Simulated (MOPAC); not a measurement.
# A workflow on C3H7NOSi (SMILES C/N=C/[SiH2]C=O)

Aim: a structure relaxation (singlet C3H7NOSi, PM7), then vibrational wavenumbers (singlet C3H7NOSi, PM7), then the charge distribution (singlet C3H7NOSi, PM7), then a single-point energy (doublet C3H7NOSi−, PM7), then a geometry optimisation (doublet C3H7NOSi−, PM7) of C3H7NOSi. 

The results are computed with MOPAC 23.2.5.

6 further runs of the same task are left out: 6 set aside as unsound or not needed.

### 1 Starting point

The species is C3H7NOSi (13 atoms), meant as a singlet with charge 0. As SMILES, `C/N=C/[SiH2]C=O`. The shape comes from a force field and isn't a relaxed structure. This is one conformer, not always the lowest. The run starts from this shape.

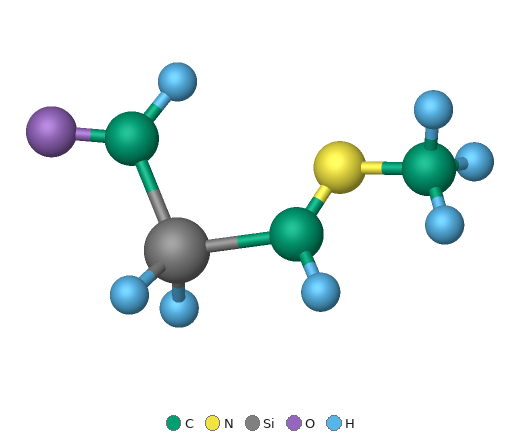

Viewed from a chosen angle; carbon teal, nitrogen yellow, silicon grey, oxygen purple, hydrogen blue.

### 2 A structure relaxation at PM7 (run 1)

File calc.mop:

```
PM7 CYCLES=300 GNORM=0.05 EF PRECISE AUX(PRECISION=6) THREADS=1
C3H7NOSi

C     0.000000  0    0.000000  0    0.000000  0   0   0   0
N     1.484066  1    0.000000  0    0.000000  0   1   0   0
C     1.254129  1  112.836110  1    0.000000  0   2   1   0
Si    1.937513  1  122.635060  1  178.651890  1   3   2   1
C     1.900855  1  107.321610  1  -19.927430  1   4   3   2
O     1.237861  1  117.093380  1 -163.448100  1   5   4   3
H     1.046924  1  115.378420  1    1.054030  1   1   2   3
H     1.100872  1  111.682670  1  120.219000  1   1   7   2
H     1.146479  1  110.544060  1  121.498360  1   1   7   8
H     1.135007  1  125.796720  1   -1.890180  1   3   2   1
H     1.407094  1  114.148910  1  -41.224660  1   4   5   6
H     1.514681  1  107.462920  1  116.420100  1   4  11   3
H     1.140249  1  122.204380  1  176.679150  1   5   6   4
```

On the command line:

```bash
$ mopac calc.mop
```

calc.out:

```text
MOPAC v23.2.5
PM7 CALCULATION RESULTS

 *  PM7        - The PM7 Hamiltonian to be used
 *  PRECISE    - TIGHTER CRITERIA TO BE USED
 *  EF         - USE EF ROUTINE FOR MINIMUM SEARCH
 *  THREADS=1  - MULTI-THREADING NOT USED
 *  CYCLES=    - DO A MAXIMUM OF 300 STEPS
 *  GNORM      - EXIT WHEN GRADIENT NORM DROPS BELOW 0.050
 *  AUX        - OUTPUT AUXILIARY INFORMATION
PM7 CYCLES=300 GNORM=0.05 EF PRECISE AUX(PRECISION=6) THREADS=1
 C3H7NOSi

  ATOM    CHEMICAL      BOND LENGTH      BOND ANGLE     TWIST ANGLE
 NUMBER    SYMBOL       (ANGSTROMS)      (DEGREES)       (DEGREES)
   (I)                     NA:I           NB:NA:I       NC:NB:NA:I       NA    NB    NC
     1       C          0.00000000       0.0000000       0.0000000        0     0     0
     2       N          1.48406600  *    0.0000000       0.0000000        1     0     0
     3       C          1.25412900  *  112.8361100  *    0.0000000        2     1     0
     4      Si          1.93751300  *  122.6350600  *  178.6518900  *     3     2     1
     5       C          1.90085500  *  107.3216100  *  -19.9274300  *     4     3     2
     6       O          1.23786100  *  117.0933800  * -163.4481000  *     5     4     3
     7       H          1.04692400  *  115.3784200  *    1.0540300  *     1     2     3
     8       H          1.10087200  *  111.6826700  *  120.2190000  *     1     7     2
     9       H          1.14647900  *  110.5440600  *  121.4983600  *     1     7     8
    10       H          1.13500700  *  125.7967200  *   -1.8901800  *     3     2     1
    11       H          1.40709400  *  114.1489100  *  -41.2246600  *     4     5     6
    12       H          1.51468100  *  107.4629200  *  116.4201000  *     4    11     3
    13       H          1.14024900  *  122.2043800  *  176.6791500  *     5     6     4

          CARTESIAN COORDINATES

    NO.       ATOM           X           Y           Z

     1         C          0.0000      0.0000      0.0000
     2         N          1.4841      0.0000      0.0000
     3         C          1.9708      1.1558      0.0000
     4        Si          3.8796      1.4858      0.0384
     5         C          4.7139     -0.0932      0.6896
     6         O          5.8823      0.0087      1.0855
     7         H         -0.4487      0.9457     -0.0174
     8         H         -0.2909     -0.5718      0.8946
     9         H         -0.2872     -0.5988     -0.9345
    10         H          1.3805      2.1248     -0.0304
    11         H          4.1547      2.6375      0.7984
    12         H          4.3148      1.7659     -1.3851
    13         H          4.1685     -1.0941      0.6567

           Empirical Formula: C3 H7 N O Si  =    13 atoms

      MOLECULAR POINT GROUP   :   C1

      RHF CALCULATION, NO. OF DOUBLY OCCUPIED LEVELS = 17

          Geometry optimization using EF

          DIAGONAL MATRIX USED AS START HESSIAN

 CYCLE:     1 TIME:   0.012 TIME LEFT:  2.00D  GRAD.:   109.434 HEAT: -11.08645
 CYCLE:     2 TIME:   0.004 TIME LEFT:  2.00D  GRAD.:    94.520 HEAT: -16.70780
 CYCLE:     3 TIME:   0.008 TIME LEFT:  2.00D  GRAD.:    26.903 HEAT: -21.29968
 CYCLE:     4 TIME:   0.008 TIME LEFT:  2.00D  GRAD.:    14.835 HEAT: -22.24761
 CYCLE:     5 TIME:   0.004 TIME LEFT:  2.00D  GRAD.:    13.759 HEAT: -22.51248
 CYCLE:     6 TIME:   0.008 TIME LEFT:  2.00D  GRAD.:     8.366 HEAT: -22.77099
 CYCLE:     7 TIME:   0.008 TIME LEFT:  2.00D  GRAD.:     5.096 HEAT: -22.86046
 CYCLE:     8 TIME:   0.004 TIME LEFT:  2.00D  GRAD.:     3.705 HEAT: -22.91811
 CYCLE:     9 TIME:   0.008 TIME LEFT:  2.00D  GRAD.:     2.346 HEAT: -22.93883
 CYCLE:    10 TIME:   0.004 TIME LEFT:  2.00D  GRAD.:     1.578 HEAT: -22.94960
 CYCLE:    11 TIME:   0.008 TIME LEFT:  2.00D  GRAD.:     1.722 HEAT: -22.95828
 CYCLE:    12 TIME:   0.008 TIME LEFT:  2.00D  GRAD.:     1.876 HEAT: -22.96671
 CYCLE:    13 TIME:   0.008 TIME LEFT:  2.00D  GRAD.:     1.720 HEAT: -22.97597
 CYCLE:    14 TIME:   0.004 TIME LEFT:  2.00D  GRAD.:     1.411 HEAT: -22.98397
 CYCLE:    15 TIME:   0.008 TIME LEFT:  2.00D  GRAD.:     1.258 HEAT: -22.99025
 CYCLE:    16 TIME:   0.008 TIME LEFT:  2.00D  GRAD.:     1.717 HEAT: -22.99569
 CYCLE:    17 TIME:   0.008 TIME LEFT:  2.00D  GRAD.:     1.544 HEAT: -23.00021
 CYCLE:    18 TIME:   0.008 TIME LEFT:  2.00D  GRAD.:     1.981 HEAT: -23.01411
 CYCLE:    19 TIME:   0.004 TIME LEFT:  2.00D  GRAD.:     1.200 HEAT: -23.01792
 CYCLE:    20 TIME:   0.008 TIME LEFT:  2.00D  GRAD.:     0.755 HEAT: -23.02126
 CYCLE:    21 TIME:   0.008 TIME LEFT:  2.00D  GRAD.:     0.377 HEAT: -23.02180
 CYCLE:    22 TIME:   0.004 TIME LEFT:  2.00D  GRAD.:     0.290 HEAT: -23.02230
 CYCLE:    23 TIME:   0.008 TIME LEFT:  2.00D  GRAD.:     0.225 HEAT: -23.02278
 CYCLE:    24 TIME:   0.008 TIME LEFT:  2.00D  GRAD.:     0.169 HEAT: -23.02316
 CYCLE:    25 TIME:   0.004 TIME LEFT:  2.00D  GRAD.:     0.137 HEAT: -23.02324
 CYCLE:    26 TIME:   0.008 TIME LEFT:  2.00D  GRAD.:     0.431 HEAT: -23.02312
 CYCLE:    27 TIME:   0.008 TIME LEFT:  2.00D  GRAD.:     0.194 HEAT: -23.02350
 CYCLE:    28 TIME:   0.004 TIME LEFT:  2.00D  GRAD.:     0.158 HEAT: -23.02368
 CYCLE:    29 TIME:   0.008 TIME LEFT:  2.00D  GRAD.:     0.475 HEAT: -23.02431
 CYCLE:    30 TIME:   0.004 TIME LEFT:  2.00D  GRAD.:     0.358 HEAT: -23.02499
 CYCLE:    31 TIME:   0.012 TIME LEFT:  2.00D  GRAD.:     0.425 HEAT: -23.02678
 CYCLE:    32 TIME:   0.004 TIME LEFT:  2.00D  GRAD.:     0.379 HEAT: -23.02771
 CYCLE:    33 TIME:   0.008 TIME LEFT:  2.00D  GRAD.:     1.461 HEAT: -23.01773
 CYCLE:    34 TIME:   0.008 TIME LEFT:  2.00D  GRAD.:     0.406 HEAT: -23.03172
 CYCLE:    35 TIME:   0.008 TIME LEFT:  2.00D  GRAD.:     0.309 HEAT: -23.03216
 CYCLE:    36 TIME:   0.012 TIME LEFT:  2.00D  GRAD.:     0.758 HEAT: -23.03088
 CYCLE:    37 TIME:   0.008 TIME LEFT:  2.00D  GRAD.:     0.157 HEAT: -23.03325
 CYCLE:    38 TIME:   0.008 TIME LEFT:  2.00D  GRAD.:     0.109 HEAT: -23.03331
 CYCLE:    39 TIME:   0.012 TIME LEFT:  2.00D  GRAD.:     1.336 HEAT: -23.02843
 CYCLE:    40 TIME:   0.008 TIME LEFT:  2.00D  GRAD.:     0.124 HEAT: -23.03337
 CYCLE:    41 TIME:   0.008 TIME LEFT:  2.00D  GRAD.:     0.102 HEAT: -23.03339
 CYCLE:    42 TIME:   0.004 TIME LEFT:  2.00D  GRAD.:     0.099 HEAT: -23.03341
 CYCLE:    43 TIME:   0.008 TIME LEFT:  2.00D  GRAD.:     0.039 HEAT: -23.03345

     GRADIENT =  0.03894 IS LESS THAN CUTOFF =  0.05000

 -------------------------------------------------------------------------------
 PM7 CYCLES=300 GNORM=0.05 EF PRECISE AUX(PRECISION=6) THREADS=1
 C3H7NOSi

     GEOMETRY OPTIMISED USING EIGENVECTOR FOLLOWING (EF).
     SCF FIELD WAS ACHIEVED

                              PM7 CALCULATION

          FINAL HEAT OF FORMATION =        -23.03345 KCAL/MOL =     -96.37194 KJ/MOL

          COSMO AREA              =        146.95 SQUARE ANGSTROMS
          COSMO VOLUME            =        137.58 CUBIC ANGSTROMS

          GRADIENT NORM           =          0.03894          =       0.01080 PER ATOM
          IONIZATION POTENTIAL    =          9.497228 EV
          HOMO LUMO ENERGIES (EV) =         -9.497  0.388
          NO. OF FILLED LEVELS    =         17
          MOLECULAR WEIGHT        =        101.1799         POINT GROUP:  C1

          MOLECULAR DIMENSIONS (Angstroms)

            Atom       Atom       Distance
            H     7    O     6     6.30330
            H     8    H    12     4.37400
            H     9    H    11     3.51894

          SCF CALCULATIONS        =         46

          WALL-CLOCK TIME         =      0.316 SECONDS
          COMPUTATION TIME        =      0.317 SECONDS

  ATOM    CHEMICAL      BOND LENGTH      BOND ANGLE     TWIST ANGLE
 NUMBER    SYMBOL       (ANGSTROMS)      (DEGREES)       (DEGREES)
   (I)                     NA:I           NB:NA:I       NC:NB:NA:I       NA    NB    NC
     1       C          0.00000000       0.0000000       0.0000000        0     0     0
     2       N          1.45163516  *    0.0000000       0.0000000        1     0     0
     3       C          1.27923000  *  121.6981223  *    0.0000000        2     1     0
     4      Si          1.83197660  *  112.9554994  *  179.9209026  *     3     2     1
     5       C          1.87894033  *  109.6491308  *   -5.9729224  *     4     3     2
     6       O          1.20636104  *  123.1778670  * -149.7612619  *     5     4     3
     7       H          1.09994079  *  116.2066354  *   -0.3018273  *     1     2     3
     8       H          1.10736676  *  108.3141137  *  122.1726161  *     1     7     2
     9       H          1.10690435  *  108.3595049  *  115.5041776  *     1     7     8
    10       H          1.10670830  *  126.4397824  *   -0.0331792  *     3     2     1
    11       H          1.45403927  *  109.5908205  *  -29.1336926  *     4     5     6
    12       H          1.45458529  *  110.9406610  *  122.0186426  *     4    11     3
    13       H          1.11530451  *  118.8486356  * -179.8222051  *     5     6     4

                             CARTESIAN COORDINATES

   1    C        0.000000000     0.000000000     0.000000000
   2    N        1.451635156     0.000000000     0.000000000
   3    C        2.123798589     1.088405128     0.000000000
   4   Si        3.934488246     0.809952622     0.002328779
   5    C        4.291239701    -1.025419803     0.188213730
   6    O        5.280380688    -1.454165231     0.729586454
   7    H       -0.485744591     0.986861143     0.005198715
   8    H       -0.348570061    -0.564077609     0.886891483
   9    H       -0.350020333    -0.556192968    -0.890714542
  10    H        1.711689453     2.115521990    -0.000515576
  11    H        4.544301673     1.539042147     1.102686101
  12    H        4.505928002     1.217850088    -1.271600038
  13    H        3.546443115    -1.747277520    -0.221790697

           Empirical Formula: C3 H7 N O Si  =    13 atoms

      MOLECULAR POINT GROUP   :   C1

                  EIGENVALUES
 -35.65291 -31.20991 -25.52638 -22.64995 -21.24883 -17.23913 -16.80611 -15.79343
 -15.43252 -14.79004 -14.19501 -13.87187 -13.06394 -12.46871 -11.51249 -10.18720
  -9.49723   0.38793   0.47377   0.82303   1.44755   2.50635   3.33377   4.84297
   5.03399   5.14439   5.15680   5.24995   5.72004   6.21379   7.46073  20.86731
  21.02013  21.63714  21.71124  22.02554

              NET ATOMIC CHARGES AND DIPOLE CONTRIBUTIONS

  ATOM NO.   TYPE          CHARGE      No. of ELECS.   s-Pop       p-Pop       d-Pop
    1          C          -0.314770        4.3148     1.06279     3.25198
    2          N          -0.301776        5.3018     1.73272     3.56906
    3          C          -0.147645        4.1476     1.12342     3.02423
    4         Si           0.082732        3.9173     0.87229     2.88129     0.16368
    5          C           0.202700        3.7973     1.17853     2.61877
    6          O          -0.384623        6.3846     1.87570     4.50892
    7          H           0.129294        0.8707     0.87071
    8          H           0.167039        0.8330     0.83296
    9          H           0.165146        0.8349     0.83485
   10          H           0.145170        0.8548     0.85483
   11          H           0.064276        0.9357     0.93572
   12          H           0.059997        0.9400     0.94000
   13          H           0.132460        0.8675     0.86754
 DIPOLE           X         Y         Z       TOTAL
 POINT-CHG.    -2.332     2.147    -1.323     3.434
 HYBRID        -1.031     0.058     0.208     1.054
 SUM           -3.363     2.205    -1.115     4.173

          ATOMIC ORBITAL ELECTRON POPULATIONS

     Atom    s        px        py        pz      x^2-y^2     xz        z^2       yz        xy
    1  C   1.06279   0.91472   1.15909   1.17817
    2  N   1.73272   1.12793   1.37167   1.06946
    3  C   1.12342   1.09953   0.98453   0.94017
    4 Si   0.87229   0.84415   0.95158   1.08557   0.04540   0.03005   0.03113   0.02249   0.03462
    5  C   1.17853   0.85337   1.03540   0.73000
    6  O   1.87570   1.35139   1.82488   1.33266
    7  H   0.87071
    8  H   0.83296
    9  H   0.83485
   10  H   0.85483
   11  H   0.93572
   12  H   0.94000
   13  H   0.86754

 *                    *
 * JOB ENDED NORMALLY *
 *                    *

 TOTAL JOB TIME:             0.32 SECONDS

 == MOPAC DONE ==
```

Run time: 0.35 s. Hardware: 1 thread of Arm Neoverse N1, shared host.

Steps, from the record of the run:

| step | energy from the first frame kept (eV) |
| --- | --- |
| 0 | 0.0000 |
| 2 | -0.4429 |
| 4 | -0.4955 |
| 6 | -0.5106 |
| 8 | -0.5140 |
| 10 | -0.5148 |
| 12 | -0.5156 |
| 14 | -0.5162 |
| 16 | -0.5166 |
| 18 | -0.5174 |
| 20 | -0.5176 |
| 22 | -0.5176 |
| 24 | -0.5176 |
| 26 | -0.5176 |
| 28 | -0.5177 |
| 30 | -0.5178 |
| 32 | -0.5174 |
| 34 | -0.5180 |
| 36 | -0.5181 |
| 38 | -0.5179 |
| 40 | -0.5181 |
| 42 | -0.5181 |

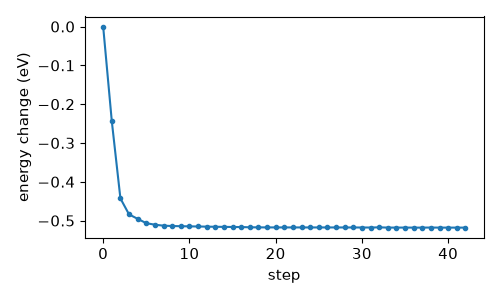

Energy along the run.

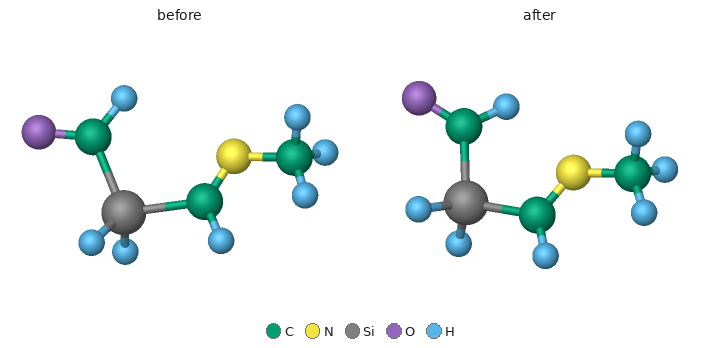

Before and after, at one scale.

After the run. Bond lengths: C1–N2 1.452 Å, N2–C3 1.279 Å, C3–Si4 1.832 Å, Si4–C5 1.879 Å, C5–O6 1.206 Å, C1–H7 1.100 Å, C1–H8 1.107 Å, C1–H9 1.107 Å, C3–H10 1.107 Å, Si4–H11 1.454 Å, Si4–H12 1.455 Å, C5–H13 1.115 Å. Some angles: C1–N2–C3 121.7°, N2–C3–Si4 113.0°, C3–Si4–C5 109.6°, Si4–C5–O6 123.2°, N2–C1–H7 116.2°, N2–C1–H8 108.3°, N2–C1–H9 108.4°, N2–C3–H10 126.4°, Si4–C3–H10 120.6°, C3–Si4–H11 109.8°.

### 3 Vibrational wavenumbers at PM7 (run 2)

File job.mop:

```
singlet force thermo pm7 threads=1 aux(precision=6)


C      0.000000 1     0.000000 1     0.000000 1
N      1.451635 1     0.000000 1     0.000000 1
C      2.123799 1     1.088405 1     0.000000 1
Si     3.934488 1     0.809953 1     0.002329 1
C      4.291240 1    -1.025420 1     0.188214 1
O      5.280381 1    -1.454165 1     0.729586 1
H     -0.485745 1     0.986861 1     0.005199 1
H     -0.348570 1    -0.564078 1     0.886891 1
H     -0.350020 1    -0.556193 1    -0.890715 1
H      1.711689 1     2.115522 1    -0.000516 1
H      4.544302 1     1.539042 1     1.102686 1
H      4.505928 1     1.217850 1    -1.271600 1
H      3.546443 1    -1.747278 1    -0.221791 1
```

On the command line:

```bash
$ mopac job.mop
```

job.out, shortened:

```text
MOPAC v23.2.5
PM7 CALCULATION RESULTS
[...]
           Empirical Formula: C3 H7 N O Si  =    13 atoms
      MOLECULAR POINT GROUP   :   C1
[...]
 DIPOLE           X         Y         Z       TOTAL
 POINT-CHG.    -2.332     2.147    -1.323     3.434
 HYBRID        -1.031     0.058     0.208     1.054
 SUM           -3.363     2.205    -1.115     4.173
          GRADIENT NORM =   0.09571
[...]
          ZERO POINT ENERGY      55.688 KCAL/MOL
[...]
 FREQUENCY            43.83         Si 4 -- C  5         +15.5% (731.3%)      3.5%
[...]
 FREQUENCY            70.62         N  2 -- C  3         +16.5% (495.3%)      0.0%
[...]
 FREQUENCY          2646.99         C  1 -- H  8         +53.2% ( 75.2%)     98.5%
[...]
 FREQUENCY          2653.12         C  1 -- H  7         +67.4% ( 84.7%)     99.6%
[...]
 FREQUENCY          2661.32         C  3 -- H 10         +97.5% ( 99.9%)     99.7%
[...]
 FREQUENCY          2755.80         C  1 -- H  9         +35.1% ( 56.8%)     95.9%
[...]
 * JOB ENDED NORMALLY *
[...]
```

It took 0.53 s on 1 thread of Arm Neoverse N1, shared host.

(Part 1 of 3 ends here.)
